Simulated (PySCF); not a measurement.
C8H10OSi (SMILES CCC[SiH2]C#CC#CC=O)

| atom | x (Å) | y (Å) | z (Å) |
| --- | --- | --- | --- |
| C | -2.9784 | 1.2636 | -1.1701 |
| C | -2.0194 | 0.6828 | -0.1374 |
| C | -2.0799 | -0.8432 | -0.1011 |
| Si | -0.8807 | -1.6125 | 1.1601 |
| C | 0.8204 | -1.0406 | 0.7020 |
| C | 1.9239 | -0.6341 | 0.3940 |
| C | 3.1520 | -0.1775 | 0.0633 |
| C | 4.2613 | 0.2277 | -0.2250 |
| C | 5.5579 | 0.6989 | -0.5550 |
| O | 5.8462 | 1.8327 | -0.8416 |
| H | -2.9192 | 2.3498 | -1.1814 |
| H | -2.7323 | 0.8979 | -2.1651 |
| H | -4.0045 | 0.9779 | -0.9447 |
| H | -2.2673 | 1.0822 | 0.8488 |
| H | -1.0009 | 1.0011 | -0.3725 |
| H | -1.8603 | -1.2283 | -1.0996 |
| H | -3.1019 | -1.1527 | 0.1289 |
| H | -1.1401 | -1.1288 | 2.5207 |
| H | -0.9014 | -3.0771 | 1.0861 |
| H | 6.3197 | -0.1091 | -0.5232 |

Geometry: GFN2-xTB.

Method: PBE0/pcSseg-1, SCF density, gas phase, non-relativistic in PySCF 2.14.0.

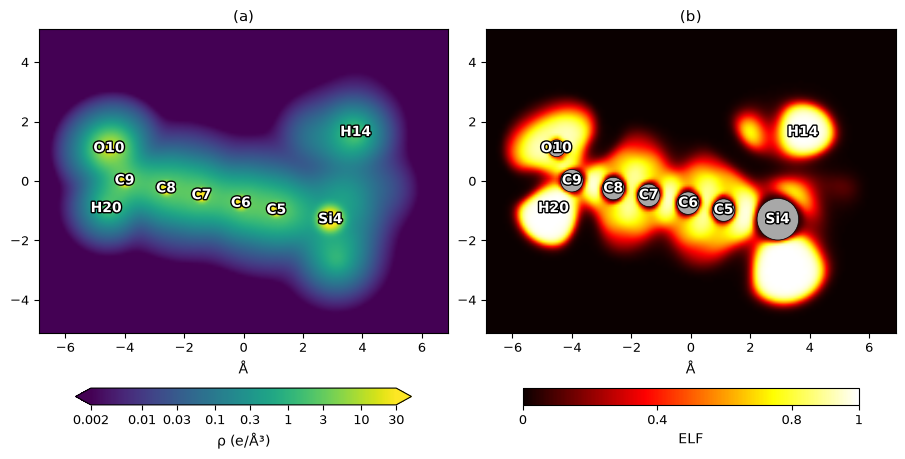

Figure 1. (a) electron density; (b) electron localisation function on the plane of atoms C8, C9 and O10. Grey discs cover the atomic cores in the ELF map.

Q: Interpret the plot.

A:
- The section cuts through Si, C, O and H sites.
- C–O (1.20 Å): ρ at the midpoint is about 3.3 e/Å³; the ELF peaks at about 0.85 between the atoms; a short, multiple covalent bond.
- C–C (1.22 Å): ρ is about 2.7 e/Å³ halfway; the ELF peaks at about 0.85 between the atoms (a multiple bond).
- C–Si (1.85 Å): ρ at the midpoint is about 0.91 e/Å³; the ELF peaks at about 0.95 between the atoms (a covalent bond).
- C–H (1.11 Å): ρ at the midpoint is about 2 e/Å³; the ELF climbs to about 1 towards the hydrogen, as it does in any bond to H; an ordinary covalent bond to hydrogen.
- C–C (1.35 Å): the density is about 2.1 e/Å³ at the midpoint; the ELF peaks at about 0.95 between the atoms: localised, covalent bonding.
- The ELF also peaks beside O10, away from the bonds: lone-pair regions.

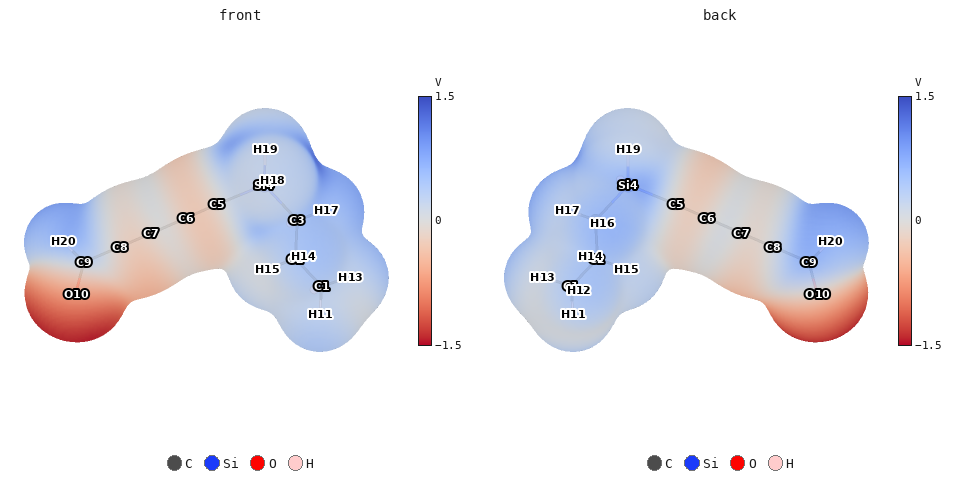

Figure 2. The molecular electrostatic potential painted on the density surface at 0.001 e/bohr³, seen from the front and from behind; the colour scale runs from red (negative) to blue (positive).

Q: Where is the surface potential most negative and most positive?

A: The most negative region (about −1.4 V) lies over O10, the most positive (about +1.1 V) over Si4. O10 is a likely acceptor of a hydrogen bond.

The PBE0/pcSseg-1 NMR shielding run behind this (20 atoms in its input) took 69 s (wall time) on one thread of Arm Neoverse V1, with a peak memory of 1 GiB. The host was shared with other jobs.
